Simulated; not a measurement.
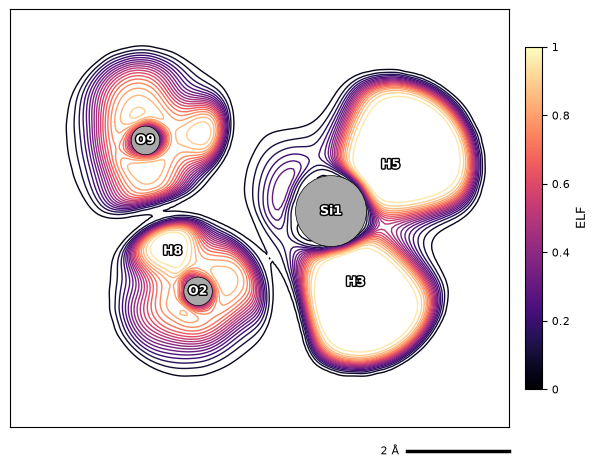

The picture shows: H$_{5}$NSi···H$_{2}$O···H$_{2}$O. ELF on the plane of atoms H3, Si1 and H5. Grey discs cover the atomic cores.

Not at a stationary point (largest force 1.0 eV/Å).

These are results of RKS r2SCAN-D4/6-31G* in the program, not measurements.

```yaml
atoms:
  - { symbol: Si, position_ang: [-1.0904, 0.8105, -0.9392] }
  - { symbol: O, position_ang: [0.2584, -1.8707, -0.3021] }
  - { symbol: H, position_ang: [-1.3749, 0.0246, -2.1723] }
  - { symbol: H, position_ang: [-1.8212, 0.1802, 0.1906] }
  - { symbol: H, position_ang: [-1.6169, 2.1923, -1.1347] }
  - { symbol: H, position_ang: [0.6069, 0.4488, 1.6987] }
  - { symbol: N, position_ang: [0.6439, 1.0048, -0.5449] }
  - { symbol: H, position_ang: [0.2733, -1.6374, 0.6423] }
  - { symbol: O, position_ang: [0.7213, -0.2497, 2.3665] }
  - { symbol: H, position_ang: [-0.5066, -2.4566, -0.3889] }
  - { symbol: H, position_ang: [1.0688, 1.8041, -1.0007] }
  - { symbol: H, position_ang: [1.1612, 0.1577, -0.7638] }
  - { symbol: H, position_ang: [1.6761, -0.4084, 2.3485] }
```

Q: Read the bonding off the picture.

A: The plane passes through Si, O and H nuclei. O–H (0.97 Å): the ELF climbs to about 1 towards the hydrogen, as it does in any bond to H; a covalent bond by its length. Si–H (1.49 Å): the ELF climbs to about 1 towards the hydrogen. The ELF also peaks beside O9, away from the bonds: lone-pair regions.

The r2SCAN-D4/6-31G* relaxation behind this (13 atoms in its input) took 53 s on 2 threads of Arm Neoverse V2, with a peak memory of 0.14 GiB. The command was `dft run input.yaml --threads 2 --pin off --max-ram 3072MiB --backend cpu --events-out ev --progress --plain --runs-dir out`. The host was shared with other jobs. The program was a development build.
